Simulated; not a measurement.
# C₂H₄F₂OSi (SMILES F[SiH2]C1(F)CO1): what the fields show

```yaml
atoms:
  - { symbol: F, position_ang: [-1.1332, -0.9961, 1.5863] }
  - { symbol: Si, position_ang: [0.1265, -1.3120, 0.6568] }
  - { symbol: C, position_ang: [0.2957, 0.1522, -0.5188] }
  - { symbol: F, position_ang: [1.4672, 0.1110, -1.2251] }
  - { symbol: C, position_ang: [-0.3113, 1.4680, -0.3398] }
  - { symbol: O, position_ang: [-0.8060, 0.5124, -1.2819] }
  - { symbol: H, position_ang: [1.3327, -1.4201, 1.5065] }
  - { symbol: H, position_ang: [-0.1307, -2.5538, -0.1041] }
  - { symbol: H, position_ang: [0.2039, 2.3153, -0.7825] }
  - { symbol: H, position_ang: [-0.9618, 1.6719, 0.5057] }
```

Geometry: PBE0-D4/def2-TZVP.

Level of theory: RKS PBE0-D4/def2-TZVPP.

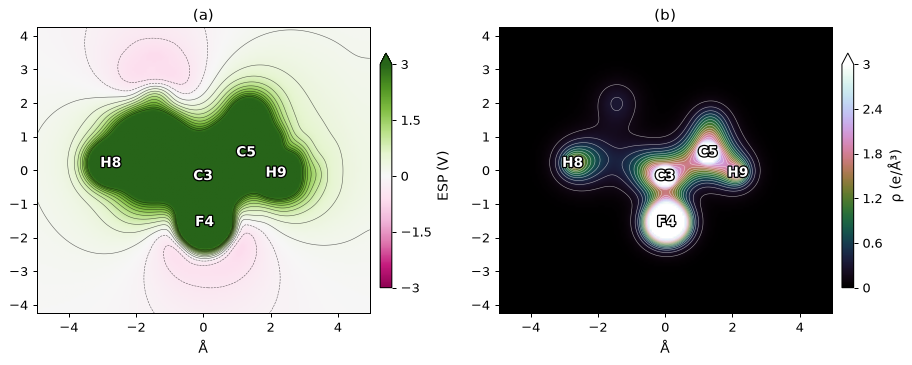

Figure 1. (a) molecular electrostatic potential; (b) electron density on the plane of atoms F4, C3 and C5.

Question: What do the fields say about this system?

Answer: The plane passes through C, F and H nuclei. C–F (1.37 Å): the density is about 2.2 e/Å³ at the midpoint, with its minimum of 1.7 e/Å³ about 0.5 Å from C. C–C (1.46 Å): ρ at the midpoint is about 1.8 e/Å³. C–H (1.09 Å): ρ is about 2.1 e/Å³ halfway. In this plane, outside the dense part of the molecule, the potential is most negative (−0.7 V) near F1, which lies off the plane.

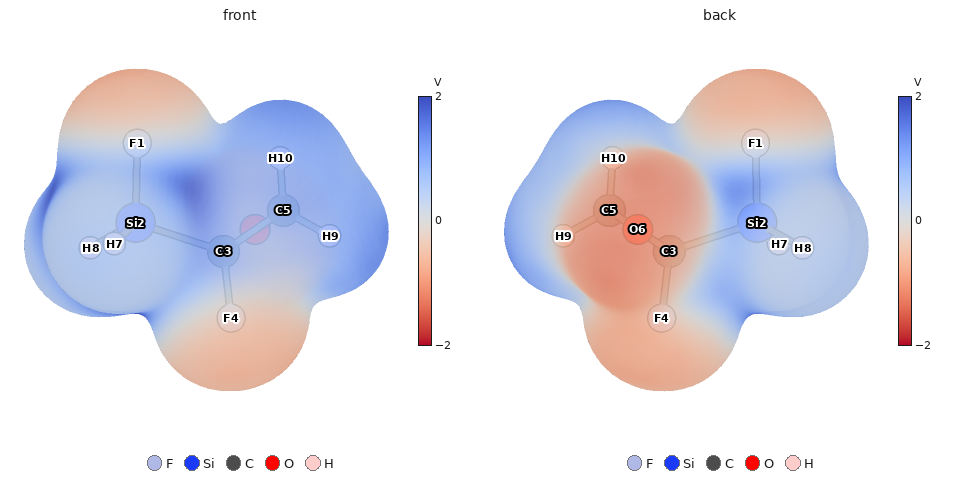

Figure 2. The electrostatic potential painted on the density surface at 0.002 e/bohr³, seen from the front and from behind; the colour scale runs from red (negative) to blue (positive).

Question: Which sites attract a positive test charge, and which a negative one?

Answer: A positive charge is drawn to the negative regions and a negative charge to the positive ones. The most negative region (about −1.1 V) lies over O6, the most positive (about +1.7 V) over Si2. O6 is a likely acceptor of a hydrogen bond.

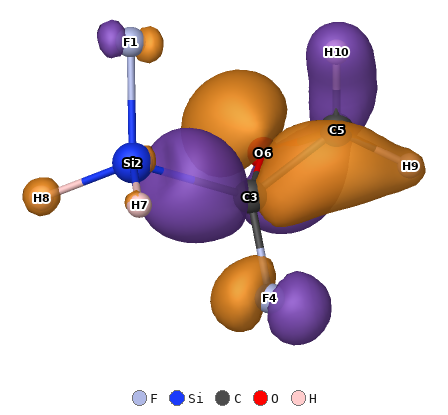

Figure 3. One frontier orbital at ±0.15 Å⁻³ᐟ² (orange and purple are the two phases), seen at a tilt.

Question: Which orbital is it: HOMO or LUMO?

Answer: The HOMO, at −8.51 eV. It lies mainly on O6 (about 40 %), C3 (about 15 %), C5 (about 15 %), F4 (about 10 %) and Si2 (about 10 %).

The PBE0-D4/def2-TZVPP single point behind this (10 atoms in its input) needed 1.9 s of wall time on 4 threads of Intel Xeon Platinum 8559C. Launch command: `dft run in.yaml --threads 4 --pin off --events-out ev --progress --plain --max-ram 10444MiB`. The host was shared, and the program was a development build.
